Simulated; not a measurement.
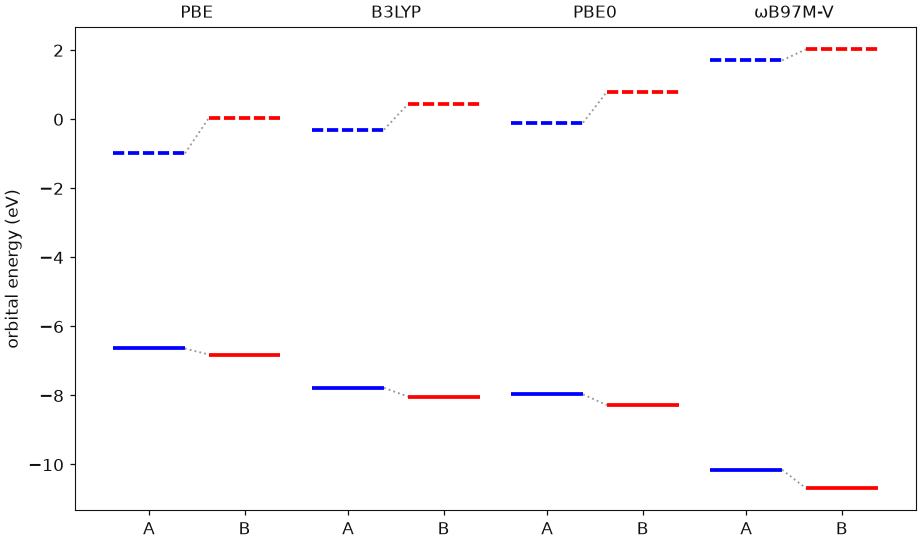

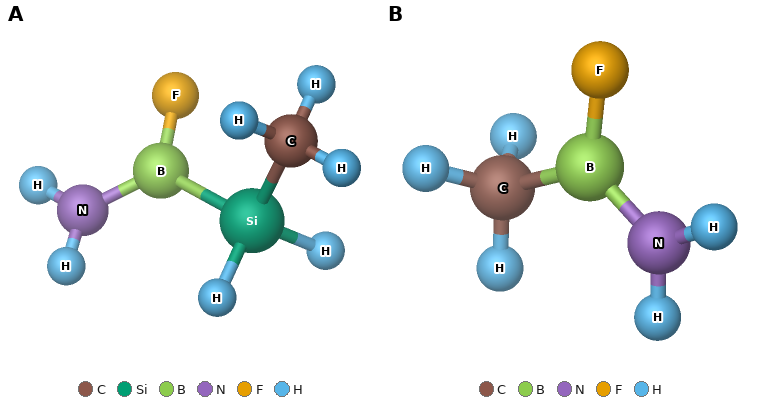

One change: A, CH₇BFNSi (SMILES C[SiH2]B(N)F), becomes B, CH₅BFN (SMILES CB(N)F). CH₅Si (bound through Si) on B is replaced by CH₃. HOMO (solid) and LUMO (dashed) computed in def2-TZVPP at PBE0-D4/def2-TZVP geometries, both minima by their frequencies, gas phase. Empty levels above zero depend strongly on the basis.

What does the change do to HOMO and LUMO?

PBE: the HOMO falls by 0.18 eV, the LUMO rises by 1.02 eV, and the separation goes from 5.65 to 6.85 eV. B3LYP: the HOMO falls by 0.26 eV, the LUMO rises by 0.74 eV, and the separation goes from 7.47 to 8.47 eV. PBE0: the HOMO falls by 0.31 eV, the LUMO rises by 0.90 eV, and the separation goes from 7.87 to 9.07 eV. ωB97M-V: the HOMO falls by 0.54 eV, the LUMO rises by 0.32 eV, and the separation goes from 11.85 to 12.71 eV.

Do the functionals agree on the effect?

They agree on the direction for both levels; the HOMO shift lies between −0.54 and −0.18 eV and the LUMO shift between 0.32 and 1.02 eV, while the separations themselves differ by up to 6.2 eV between functionals.

Known limits of this run: one conformer of each flexible molecule.
